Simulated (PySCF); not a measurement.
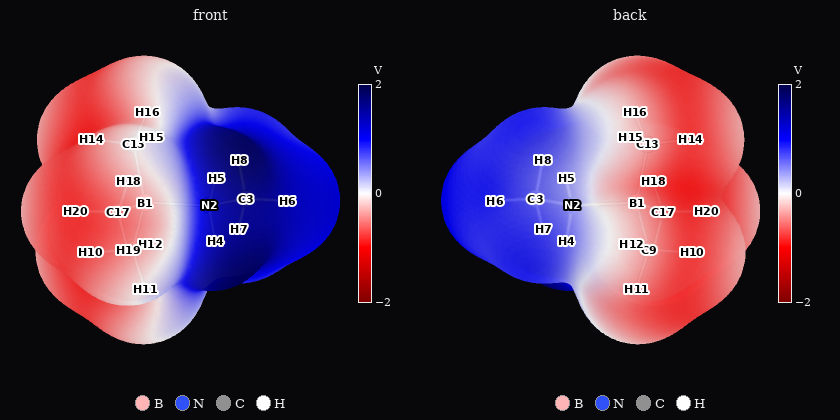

The picture shows: C₄H₁₄BN (B(NH2Me)Me3). The molecular electrostatic potential painted on the density surface at 0.001 e/bohr³, seen from the front and from behind; red is negative and blue positive.

Geometry: PBE0-D3(BJ)/def2-SVP.

Computed with PySCF, PBE0/pcSseg-1, SCF density, gas phase, non-relativistic.

```xyz
20

B    -0.1292   -0.1928   -0.4535
N    -0.1170   -0.2173    1.2195
C     0.5424    0.8866    1.9190
H     0.3088   -1.1083    1.4819
H    -1.0966   -0.2827    1.5030
H     0.4842    0.7733    3.0118
H     1.5946    0.9246    1.6128
H     0.0669    1.8297    1.6239
C     1.4220   -0.2236   -0.9267
H     1.4626   -0.3306   -2.0237
H     1.9915   -1.0804   -0.5178
H     1.9909    0.6940   -0.6912
C    -0.9273    1.1507   -0.8891
H    -1.0642    1.1476   -1.9837
H    -0.3983    2.0918   -0.6535
H    -1.9432    1.2231   -0.4556
C    -0.9288   -1.5563   -0.8294
H    -1.9688   -1.5826   -0.4512
H    -0.4271   -2.4761   -0.4719
H    -1.0009   -1.6567   -1.9252
```

Question: Describe the electrostatic potential map.

Answer: The most negative region (about −0.9 V) lies over C9, C13 and C17, the most positive (about +1.9 V) over H4 and H5.

Question: What dipole moment does the calculation give?

Answer: Its dipole moment is 4.81 D.

The PBE0/pcSseg-1 NMR shielding run behind this (20 atoms in its input) needed 38 s of wall time on one thread of Intel Xeon Platinum 8259CL, with a peak memory of 1 GiB. The host was shared with other jobs.
